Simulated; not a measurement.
# Zn + HCl (ZnHCl): an exchange reaction of three atoms

A grid of calculations on Zn + HCl (the system Zn + ClH), to see where the energy is lowest and how it rises around there.

Program: an electronic-structure code. Level of theory: RKS CAM-B3LYP-D4/def2-TZVPD. These are calculated values, not measurements.

### 1 The part Zn alone

Input file input.yaml:

```yaml
crystal:
  periodic: [false, false, false]
  atoms:
    - { symbol: Zn, position_ang: [0.0, 0.0, 0.0] }
basis:
  gaussian: { orbitals: def2-TZVPD }
hamiltonian:
  xc: { name: CAM-B3LYP }
```

On the command line:

```bash
$ dft run input.yaml --threads 1 --pin off --max-ram 2560MiB --backend cpu --events-out ev --progress --plain --runs-dir out
```

Standard output:

```text
Warning: RAYON_NUM_THREADS=1 ignored (pool sized by the plan → 1); use --threads N
Engine: dft, aarch64-unknown-linux-gnu
Functional definition: CAM-B3LYP
  parameter alpha = 0.19
  parameter beta = 0.46
  parameter omega = 0.33/bohr
  parameter ac = 0.81
  exchange = (1 - alpha - beta)*b88_x + beta*b88_x_sr(omega) + alpha*exact_x + beta*exact_x_lr(omega)
  correlation = (1 - ac)*vwn5_c + ac*lyp_c
332 factors; integrals over basis functions are off by at most 1.7e-4 eV
76 factors; integrals over basis functions are off by at most 2.2e-4 eV
mean field evaluation 1: about -48422.7010 eV, gradient 1.7e1 eV
mean field evaluation 2: about -48422.3630 eV, gradient 3.0e1 eV
mean field evaluation 4: about -48422.8806 eV, gradient 2.2e-1 eV
mean field evaluation 8: about -48422.8803 eV, gradient 4.4e-3 eV
mean field -48422.88025896 eV, -1779.5080273097 hartree, gradient 7.2e-6 eV, S^2 0.000000; 0 other end points of the search recorded, 0 dependent functions left out
reference -48422.88033027 eV, -1779.5080299301 hartree; 15, 15 occupied and 36, 36 virtual orbitals, 332 factors
Total energy: -48422.88033027 eV, -1779.5080299301 hartree
```

Run time: 0.91 s. Hardware: 1 thread of Arm Neoverse V1, shared host; peak memory 0.078 GiB.

### 2 Reference: HCl by itself

Input file input.yaml:

```yaml
crystal:
  periodic: [false, false, false]
  atoms:
    - { symbol: H, position_ang: [0.0, 0.0, 0.0] }
    - { symbol: Cl, position_ang: [1.33, 0.0, 0.0] }
basis:
  gaussian: { orbitals: def2-TZVPD }
hamiltonian:
  xc: { name: CAM-B3LYP }
  dispersion: d4
output:
  forces: true
relax:
  f_tol: 0.003
  max_steps: 120
```

On the command line:

```bash
$ dft run input.yaml --threads 1 --pin off --max-ram 2560MiB --backend cpu --events-out ev --progress --plain --runs-dir out
```

Standard output:

```text
Warning: RAYON_NUM_THREADS=1 ignored (pool sized by the plan → 1); use --threads N
The last accepted step is kept in <dir> (removed where the run ends without a failure and the disk answers)
[... 8 set-up lines as earlier in the session ...]
347 factors; their error is unknown
124 factors; integrals over basis functions are off by at most 1.7e-5 eV
mean field evaluation 1: about -12539.5406 eV, gradient 1.0e1 eV
mean field evaluation 2: about -12539.6950 eV, gradient 8.9e0 eV
mean field evaluation 4: about -12539.8420 eV, gradient 1.2e-1 eV
mean field evaluation 8: about -12539.8623 eV, gradient 1.5e-2 eV
mean field -12539.86227534 eV, -460.8314387948 hartree, gradient 2.3e-5 eV, S^2 0.000000; 0 other end points of the search recorded, 0 dependent functions left out
the calculation of the forces begins
reference -12539.86237297 eV, -460.8314423826 hartree; 9, 9 occupied and 46, 46 virtual orbitals, 347 factors
relax step   1: F+E_penalty+E_count = -12539.86679499 eV  Δ(F+E_penalty+E_count) = +0.000e0 eV  max|allowed force component| = 1.422e0 eV/Å  Δτ_max = 0.0000 Å  (24 SCF iters, accepted)
these checks for a lower state are left out or cut short: starts, cluster_reference, orbital_swaps, neighbouring_geometries, increment
347 factors; their error is unknown
124 factors; integrals over basis functions are off by at most 1.7e-5 eV
mean field evaluation 16: about -12539.8742 eV, gradient 4.4e-3 eV
mean field -12539.89425565 eV, -460.8326140495 hartree, gradient 1.3e-5 eV, S^2 0.000000; 0 other end points of the search recorded, 0 dependent functions left out
the calculation of the forces begins
reference -12539.89435286 eV, -460.8326176218 hartree; 9, 9 occupied and 46, 46 virtual orbitals, 347 factors
relax step   2: F+E_penalty+E_count = -12539.89875241 eV  Δ(F+E_penalty+E_count) = -3.196e-2 eV  max|allowed force component| = 5.875e-1 eV/Å  Δτ_max = 0.0157 Å  (28 SCF iters, accepted)
these checks for a lower state are left out or cut short: starts, cluster_reference, orbital_swaps, neighbouring_geometries, increment
347 factors; their error is unknown
124 factors; integrals over basis functions are off by at most 1.7e-5 eV
mean field -12539.89998878 eV, -460.8328247381 hartree, gradient 1.5e-5 eV, S^2 0.000000; 0 other end points of the search recorded, 0 dependent functions left out
the calculation of the forces begins
reference -12539.90008571 eV, -460.8328283004 hartree; 9, 9 occupied and 46, 46 virtual orbitals, 347 factors
relax step   3: F+E_penalty+E_count = -12539.90446950 eV  Δ(F+E_penalty+E_count) = -5.717e-3 eV  max|allowed force component| = 5.154e-2 eV/Å  Δτ_max = 0.0104 Å  (27 SCF iters, accepted)
these checks for a lower state are left out or cut short: starts, cluster_reference, orbital_swaps, neighbouring_geometries, increment
347 factors; their error is unknown
124 factors; integrals over basis functions are off by at most 1.7e-5 eV
mean field evaluation 32: about -12539.9000 eV, gradient 1.0e-1 eV
mean field -12539.90002410 eV, -460.8328260360 hartree, gradient 9.9e-6 eV, S^2 0.000000; 0 other end points of the search recorded, 0 dependent functions left out
the calculation of the forces begins
reference -12539.90012106 eV, -460.8328295993 hartree; 9, 9 occupied and 46, 46 virtual orbitals, 347 factors
relax step   4: F+E_penalty+E_count = -12539.90450647 eV  Δ(F+E_penalty+E_count) = -3.697e-5 eV  max|allowed force component| = 1.632e-2 eV/Å  Δτ_max = 0.0011 Å  (21 SCF iters, accepted)
these checks for a lower state are left out or cut short: starts, cluster_reference, orbital_swaps, neighbouring_geometries, increment
347 factors; their error is unknown
124 factors; integrals over basis functions are off by at most 1.7e-5 eV
mean field -12539.90002865 eV, -460.8328262033 hartree, gradient 3.1e-5 eV, S^2 0.000000; 0 other end points of the search recorded, 0 dependent functions left out
the calculation of the forces begins
reference -12539.90012560 eV, -460.8328297663 hartree; 9, 9 occupied and 46, 46 virtual orbitals, 347 factors
relax step   5: F+E_penalty+E_count = -12539.90451062 eV  Δ(F+E_penalty+E_count) = -4.153e-6 eV  max|allowed force component| = 1.064e-5 eV/Å  Δτ_max = 0.0003 Å  (19 SCF iters, accepted)
347 factors; their error is unknown
124 factors; integrals over basis functions are off by at most 1.7e-5 eV
mean field -12539.90002865 eV, -460.8328262033 hartree, gradient 3.1e-5 eV, S^2 0.000000; 1 other end points of the search recorded, 0 dependent functions left out
the calculation of the forces begins
reference -12539.90012560 eV, -460.8328297663 hartree; 9, 9 occupied and 46, 46 virtual orbitals, 347 factors
Total energy: -12539.90460758 eV, -460.8329944760 hartree
Atom 0 at     0.025347    -0.000000     0.000000 Å, force     0.000011    -0.000000     0.000000 eV/Å
Atom 1 at     1.304653     0.000000    -0.000000 Å, force    -0.000011     0.000000    -0.000000 eV/Å
Dipole moment:    -0.234860    -0.000000     0.000000 e Å
```

Run time: 3.3 s. Hardware: 1 thread of Arm Neoverse V1, shared host; peak memory 0.091 GiB.

Energy and force along the way:

| step | energy from step 1 (eV) | largest force component (eV/Å) |
| --- | --- | --- |
| 1 | 0.0000 | 1.4220 |
| 2 | -0.0320 | 0.5875 |
| 3 | -0.0377 | 0.0515 |
| 4 | -0.0377 | 0.0163 |
| 5 | -0.0377 | 0.0000 |

The bond:

| bond | before (Å) | after (Å) | change (Å) |
| --- | --- | --- | --- |
| H1–Cl2 | 1.330 | 1.279 | -0.051 |

### 3 Plan of the scan

First coordinate, distance Zn1–H2: 13 values from 1.224 to 2.824 Å. Second coordinate, distance H2–Cl3: 13 values from 1.064 to 2.664 Å.

Nothing else is relaxed (the angle Zn1–H2–Cl3 is fixed at 100 degrees). Energies count from Zn far from the relaxed HCl (each part in its own basis). Points are written as (first, second).

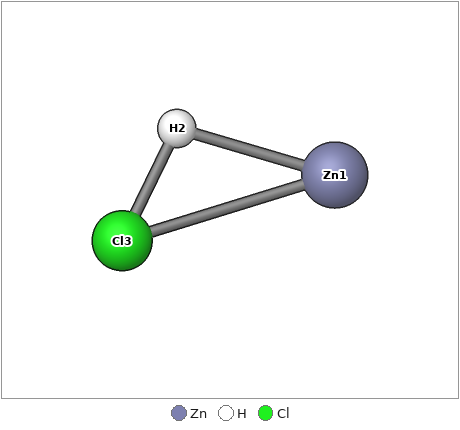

The geometry at (1.737 Å, 1.328 Å).

Of the runs on the grid, 3 are shown in the steps below; the others differ only in the two coordinates.

### 4 The run at (2.824 Å, 1.328 Å)

Input file input.yaml:

```yaml
crystal:
  periodic: [false, false, false]
  atoms:
    - { symbol: Zn, position_ang: [-2.824, 0.0, 0.0] }
    - { symbol: H, position_ang: [0.0, 0.0, 0.0] }
    - { symbol: Cl, position_ang: [0.230605, 1.307825, 0.0] }
basis:
  gaussian: { orbitals: def2-TZVPD }
hamiltonian:
  xc: { name: CAM-B3LYP }
  dispersion: d4
output:
  forces: true
```

On the command line:

```bash
$ dft run input.yaml --threads 1 --pin off --max-ram 2560MiB --backend cpu --events-out ev --progress --plain --runs-dir out
```

Standard output:

```text
Warning: RAYON_NUM_THREADS=1 ignored (pool sized by the plan → 1); use --threads N
[... 8 set-up lines as earlier in the session ...]
884 factors; their error is unknown
196 factors; integrals over basis functions are off by at most 3.3e-4 eV
mean field evaluation 1: about -60962.0754 eV, gradient 2.0e1 eV
mean field evaluation 2: about -60961.8659 eV, gradient 3.2e1 eV
mean field evaluation 4: about -60962.5784 eV, gradient 4.5e-1 eV
mean field evaluation 8: about -60962.5791 eV, gradient 3.3e-2 eV
mean field evaluation 16: about -60962.6672 eV, gradient 2.3e-5 eV
mean field -60962.66724039 eV, -2240.3366991043 hartree, gradient 2.3e-5 eV, S^2 0.000000; 0 other end points of the search recorded, 0 dependent functions left out
the calculation of the forces begins
reference -60962.66735005 eV, -2240.3367031343 hartree; 24, 24 occupied and 82, 82 virtual orbitals, 884 factors
Total energy: -60962.71282503 eV, -2240.3383743089 hartree
Atom 0 at    -2.824000     0.000000     0.000000 Å, force    -0.231901    -0.083517    -0.000000 eV/Å
Atom 1 at     0.000000     0.000000     0.000000 Å, force     0.268904     1.316097    -0.000000 eV/Å
Atom 2 at     0.230605     1.307825     0.000000 Å, force    -0.037002    -1.232580     0.000000 eV/Å
Dipole moment:    -0.006584    -0.150435    -0.000000 e Å
```

Wall time 3.8 s (1 thread of Arm Neoverse V1, shared host); peak memory 0.2 GiB.

That is 7 kJ/mol from the zero.

### 5 Grid point (1.737 Å, 1.328 Å)

input.yaml, as its differences from that of step 4:

```diff
@@ -3,3 +3,3 @@
   atoms:
-    - { symbol: Zn, position_ang: [-2.824, 0.0, 0.0] }
+    - { symbol: Zn, position_ang: [-1.737, 0.0, 0.0] }
     - { symbol: H, position_ang: [0.0, 0.0, 0.0] }
```

On the command line:

```bash
$ dft run input.yaml --threads 1 --pin off --max-ram 2560MiB --backend cpu --events-out ev --progress --plain --runs-dir out
```

Standard output:

```text
Warning: RAYON_NUM_THREADS=1 ignored (pool sized by the plan → 1); use --threads N
[... 8 set-up lines as earlier in the session ...]
884 factors; their error is unknown
196 factors; integrals over basis functions are off by at most 1.6e-4 eV
mean field evaluation 1: about -60960.7108 eV, gradient 2.4e1 eV
mean field evaluation 2: about -60960.1745 eV, gradient 4.1e1 eV
mean field evaluation 4: about -60961.3185 eV, gradient 6.5e-1 eV
mean field evaluation 8: about -60961.4054 eV, gradient 9.7e-2 eV
mean field evaluation 16: about -60961.4055 eV, gradient 8.5e-5 eV
mean field -60961.40546602 eV, -2240.2903297515 hartree, gradient 8.5e-5 eV, S^2 0.000000; 0 other end points of the search recorded, 0 dependent functions left out
the calculation of the forces begins
reference -60961.40556938 eV, -2240.2903335501 hartree; 24, 24 occupied and 82, 82 virtual orbitals, 884 factors
Total energy: -60961.44070492 eV, -2240.2916247573 hartree
Atom 0 at    -1.737000     0.000000     0.000000 Å, force    -3.183148    -1.329609     0.000000 eV/Å
Atom 1 at     0.000000     0.000000     0.000000 Å, force     1.209106     0.149330    -0.000000 eV/Å
Atom 2 at     0.230605     1.307825     0.000000 Å, force     1.974041     1.180279     0.000000 eV/Å
Dipole moment:     0.196873     0.134286     0.000000 e Å
```

Run time: 4.6 s. Hardware: 1 thread of Arm Neoverse V1, shared host; peak memory 0.21 GiB.

Energy on the map's scale: 130 kJ/mol.

### 6 The run at (2.653 Å, 2.008 Å)

Input file input.yaml:

```yaml
crystal:
  periodic: [false, false, false]
  atoms:
    - { symbol: Zn, position_ang: [-2.653, 0.0, 0.0] }
    - { symbol: H, position_ang: [0.0, 0.0, 0.0] }
    - { symbol: Cl, position_ang: [0.348686, 1.977494, 0.0] }
basis:
  gaussian: { orbitals: def2-TZVPD }
hamiltonian:
  xc: { name: CAM-B3LYP }
  dispersion: d4
output:
  forces: true
```

On the command line:

```bash
$ dft run input.yaml --threads 1 --pin off --max-ram 2560MiB --backend cpu --events-out ev --progress --plain --runs-dir out
```

Standard output:

```text
Warning: RAYON_NUM_THREADS=1 ignored (pool sized by the plan → 1); use --threads N
[... 8 set-up lines as earlier in the session ...]
884 factors; their error is unknown
198 factors; integrals over basis functions are off by at most 4.9e-4 eV
mean field evaluation 1: about -60958.1558 eV, gradient 2.7e1 eV
mean field evaluation 2: about -60956.3476 eV, gradient 4.9e1 eV
mean field evaluation 4: about -60959.9671 eV, gradient 1.7e0 eV
mean field evaluation 8: about -60959.9719 eV, gradient 3.6e-2 eV
mean field evaluation 16: about -60960.0609 eV, gradient 1.7e-4 eV
mean field -60960.06092159 eV, -2240.2409186552 hartree, gradient 4.0e-5 eV, S^2 0.000000; 0 other end points of the search recorded, 0 dependent functions left out
the calculation of the forces begins
reference -60960.06103595 eV, -2240.2409228579 hartree; 24, 24 occupied and 82, 82 virtual orbitals, 884 factors
Total energy: -60960.11237713 eV, -2240.2428096112 hartree
Atom 0 at    -2.653000     0.000000     0.000000 Å, force     0.389377    -0.095648    -0.000000 eV/Å
Atom 1 at     0.000000     0.000000     0.000000 Å, force     0.134433     3.794049     0.000000 eV/Å
Atom 2 at     0.348686     1.977494     0.000000 Å, force    -0.523810    -3.698401     0.000000 eV/Å
Dipole moment:    -0.430020    -0.428176     0.000000 e Å
```

Wall time 4 s (1 thread of Arm Neoverse V1, shared host); peak memory 0.2 GiB.

On the map this point reads 258 kJ/mol.

### 7 The map

169 points were computed. Energies in kJ/mol, from Zn far from the relaxed HCl (each part in its own basis):

| distance H2–Cl3 (Å) ↓, distance Zn1–H2 (Å) → | 1.224 | 1.287 | 1.380 | 1.488 | 1.608 | 1.737 | 1.874 | 2.018 | 2.168 | 2.325 | 2.486 | 2.653 | 2.824 |
| --- | --- | --- | --- | --- | --- | --- | --- | --- | --- | --- | --- | --- | --- |
| 2.664 | 362 | 323 | 290 | 276 | 278 | 293 | 316 | 342 | 368 | 393 | 415 | 434 | 449 |
| 2.493 | 341 | 303 | 269 | 255 | 257 | 270 | 291 | 315 | 340 | 362 | 382 | 398 | 412 |
| 2.326 | 322 | 284 | 250 | 234 | 235 | 246 | 264 | 286 | 307 | 327 | 343 | 357 | 368 |
| 2.165 | 308 | 268 | 233 | 215 | 213 | 222 | 236 | 253 | 271 | 287 | 300 | 311 | 319 |
| 2.008 | 301 | 259 | 221 | 200 | 193 | 198 | 206 | 218 | 231 | 242 | 251 | 258 | 263 |
| 1.858 | 304 | 259 | 216 | 189 | 176 | 174 | 176 | 181 | 187 | 193 | 197 | 201 | 203 |
| 1.714 | 320 | 270 | 220 | 185 | 163 | 152 | 146 | 143 | 142 | 142 | 142 | 142 | 142 |
| 1.577 | 353 | 296 | 235 | 189 | 156 | 134 | 119 | 107 | 99 | 92 | 88 | 85 | 83 |
| 1.448 | 406 | 339 | 265 | 205 | 159 | 124 | 98 | 77 | 63 | 52 | 44 | 38 | 35 |
| 1.328 | 484 | 404 | 314 | 237 | 177 | 130 | 94 | 65 | 45 | 30 | 19 | 12 | 7 |
| 1.220 | 593 | 497 | 388 | 295 | 219 | 161 | 116 | 81 | 56 | 38 | 26 | 17 | 11 |
| 1.127 | 732 | 621 | 492 | 382 | 294 | 225 | 173 | 134 | 105 | 84 | 70 | 61 | 54 |
| 1.064 | 865 | 740 | 597 | 475 | 377 | 301 | 244 | 202 | 170 | 148 | 133 | 123 | 116 |

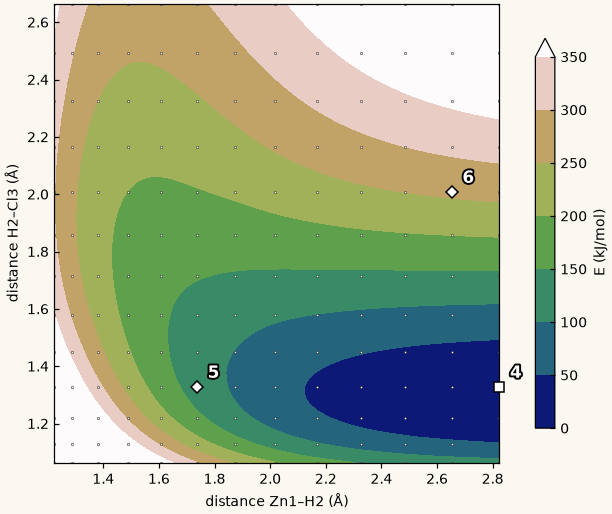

The map; numbers mark the steps of this session that print a point's run. In the figure: filled contours, dots at the grid points, one colour for all values above the top of the scale. Between grid points the surface is interpolated.

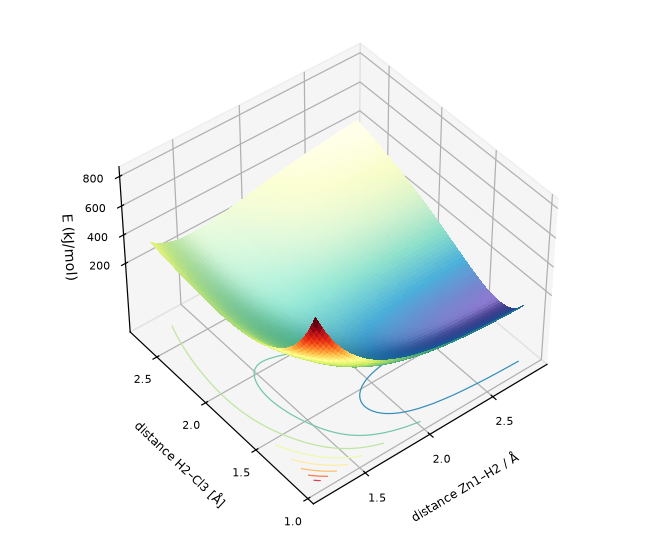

The same map in relief. The picture shows a relief with its contours projected below.

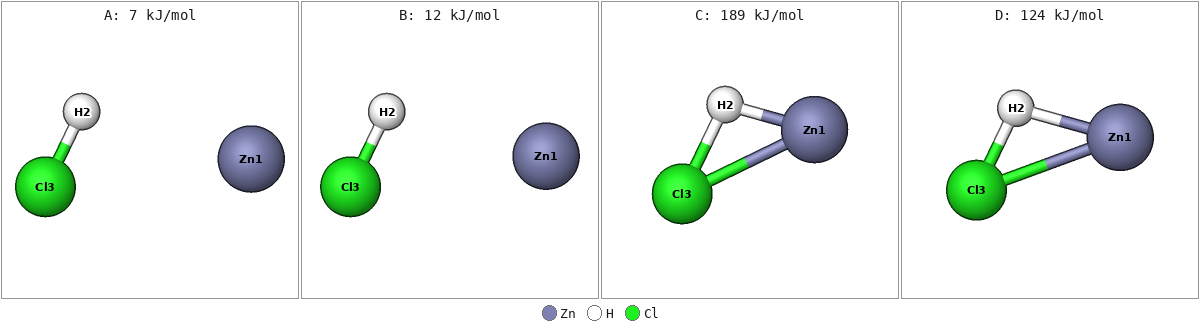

Structures on the grid, at one scale: A at (2.824 Å, 1.328 Å); B at (2.653 Å, 1.328 Å); C at (1.488 Å, 1.577 Å); D at (1.737 Å, 1.448 Å).

On the same grid, largest force on an atom (eV/Å):

```tsv
distance H2–Cl3 (Å) ↓, distance Zn1–H2 (Å) →	1.224	1.287	1.380	1.488	1.608	1.737	1.874	2.018	2.168	2.325	2.486	2.653	2.824
2.664	8.5	5.9	3.2	1.3	1.3	1.6	1.8	2.0	2.0	2.0	2.0	2.0	2.1
2.493	8.5	5.9	3.2	1.4	1.4	1.5	1.8	2.0	2.1	2.2	2.3	2.4	2.5
2.326	8.5	5.9	3.3	1.3	1.4	1.6	1.9	2.2	2.4	2.5	2.7	2.8	2.9
2.165	8.5	6.0	3.3	1.5	1.4	1.6	2.0	2.4	2.6	2.9	3.1	3.3	3.4
2.008	8.5	6.0	3.4	1.6	1.3	1.7	2.2	2.7	3.0	3.3	3.6	3.8	4.0
1.858	8.7	6.2	3.6	1.9	1.4	1.9	2.5	2.9	3.4	3.8	4.0	4.2	4.4
1.714	9.5	7.0	4.5	2.6	1.7	2.1	2.7	3.3	3.7	4.0	4.3	4.4	4.6
1.577	10.9	8.4	5.7	3.7	2.4	2.2	2.8	3.3	3.7	4.0	4.2	4.3	4.4
1.448	12.9	10.2	7.3	5.1	3.6	2.5	2.3	2.7	3.0	3.2	3.3	3.4	3.4
1.328	15.5	12.5	9.2	6.6	4.8	3.4	2.5	1.9	1.3	1.2	1.3	1.3	1.3
1.220	18.6	15.1	11.2	8.3	6.6	5.3	4.3	3.7	3.2	2.8	2.6	2.5	2.4
1.127	21.9	18.5	15.8	13.5	11.6	10.3	9.4	8.8	8.3	8.0	7.8	7.7	7.7
1.064	27.3	24.5	21.4	18.8	16.9	15.5	14.6	14.0	13.6	13.3	13.2	13.1	13.0
```

On the same grid, dipole moment (D):

| distance H2–Cl3 (Å) ↓, distance Zn1–H2 (Å) → | 1.224 | 1.287 | 1.380 | 1.488 | 1.608 | 1.737 | 1.874 | 2.018 | 2.168 | 2.325 | 2.486 | 2.653 | 2.824 |
| --- | --- | --- | --- | --- | --- | --- | --- | --- | --- | --- | --- | --- | --- |
| 2.664 | 9.6 | 9.6 | 9.6 | 9.4 | 9.2 | 8.9 | 8.6 | 8.2 | 7.8 | 7.3 | 6.8 | 6.3 | 5.8 |
| 2.493 | 8.7 | 8.7 | 8.7 | 8.5 | 8.3 | 8.1 | 7.7 | 7.4 | 6.9 | 6.5 | 6.0 | 5.5 | 5.0 |
| 2.326 | 7.6 | 7.7 | 7.6 | 7.5 | 7.4 | 7.1 | 6.8 | 6.4 | 6.0 | 5.6 | 5.1 | 4.7 | 4.2 |
| 2.165 | 6.5 | 6.6 | 6.5 | 6.4 | 6.3 | 6.0 | 5.7 | 5.4 | 5.0 | 4.6 | 4.2 | 3.8 | 3.4 |
| 2.008 | 5.3 | 5.3 | 5.3 | 5.2 | 5.1 | 4.9 | 4.6 | 4.3 | 3.9 | 3.6 | 3.2 | 2.9 | 2.6 |
| 1.858 | 4.0 | 4.1 | 4.0 | 4.0 | 3.8 | 3.6 | 3.4 | 3.1 | 2.8 | 2.6 | 2.3 | 2.1 | 2.0 |
| 1.714 | 2.7 | 2.7 | 2.7 | 2.6 | 2.5 | 2.3 | 2.1 | 2.0 | 1.8 | 1.7 | 1.6 | 1.5 | 1.5 |
| 1.577 | 1.4 | 1.3 | 1.3 | 1.2 | 1.1 | 1.0 | 0.9 | 0.9 | 0.9 | 1.0 | 1.0 | 1.1 | 1.1 |
| 1.448 | 0.8 | 0.8 | 0.6 | 0.5 | 0.4 | 0.2 | 0.1 | 0.2 | 0.4 | 0.5 | 0.7 | 0.8 | 0.9 |
| 1.328 | 1.8 | 1.8 | 1.7 | 1.5 | 1.3 | 1.1 | 0.9 | 0.7 | 0.5 | 0.5 | 0.5 | 0.6 | 0.7 |
| 1.220 | 2.8 | 2.8 | 2.6 | 2.4 | 2.1 | 1.8 | 1.5 | 1.2 | 0.8 | 0.6 | 0.5 | 0.5 | 0.6 |
| 1.127 | 3.5 | 3.4 | 3.3 | 3.0 | 2.7 | 2.3 | 1.9 | 1.5 | 1.1 | 0.8 | 0.6 | 0.5 | 0.5 |
| 1.064 | 3.9 | 3.8 | 3.6 | 3.3 | 2.9 | 2.5 | 2.1 | 1.6 | 1.2 | 0.9 | 0.6 | 0.5 | 0.5 |

### 8 What came out

| quantity | value |
| --- | --- |
| lowest point | (2.824 Å, 1.328 Å), 7 kJ/mol |
| highest computed point | (1.224 Å, 1.064 Å), 858 kJ/mol above the lowest |
| largest force on an atom (eV/Å) | 1.2 at (2.325 Å, 1.328 Å) to 27.3 at (1.224 Å, 1.064 Å); 1.3 at the lowest point |
| dipole moment (D) | 0.1 at (1.874 Å, 1.448 Å) to 9.6 at (1.224 Å, 2.664 Å); 0.7 at the lowest point |
| time for the whole task | 12 min on 1 thread, shared host |

In words: The lowest computed point is at (2.824 Å, 1.328 Å), 7 kJ/mol from Zn far from the relaxed HCl (each part in its own basis). It lies at the edge of the scanned range, so the true minimum may lie outside. The highest computed point, (1.224 Å, 1.064 Å), lies 858 kJ/mol above the lowest. The reference is spin-restricted, so regions with a bond pulled apart lie too high.
